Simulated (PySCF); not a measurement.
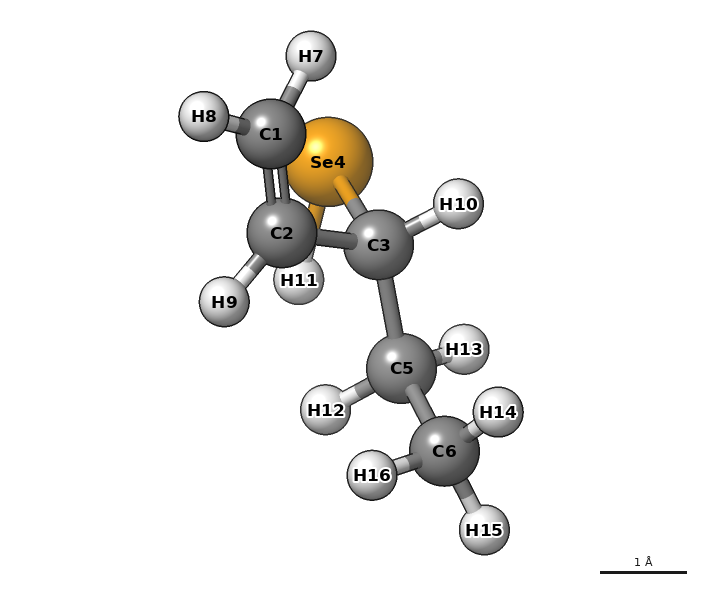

Atoms carry their numbers in the input. Geometry: a frame of a GFN2-xTB molecular-dynamics simulation, not a minimum.

Q: Describe the coordination of atom 3.

A: C3 has 4 neighbours (C2 at 1.49, Se4 at 2.08, C5 at 1.55, H10 at 1.08 Å); the arrangement is tetrahedral.

Q: Describe the coordination of atom 6.

A: C6 has 4 neighbours (C5 at 1.53, H14 at 1.01, H15 at 1.09, H16 at 1.08 Å); the arrangement is tetrahedral.

Q: Describe the coordination of atom 4.

A: Se4 has 2 neighbours (C3 at 2.08, H11 at 1.58 Å); the arrangement is bent.

Q: How are the neighbours of atom 5 arranged?

A: C5 has 4 neighbours (C3 at 1.55, C6 at 1.53, H12 at 1.12, H13 at 1.02 Å); the arrangement is tetrahedral.

Q: What is the dihedral angle C1–C2–C3–C5?

A: 169° in size, that is anti.

Timing: the PBE0/pcSseg-1 NMR shielding run behind this (16 atoms in its input) took 64 s on one thread (processor not recorded).
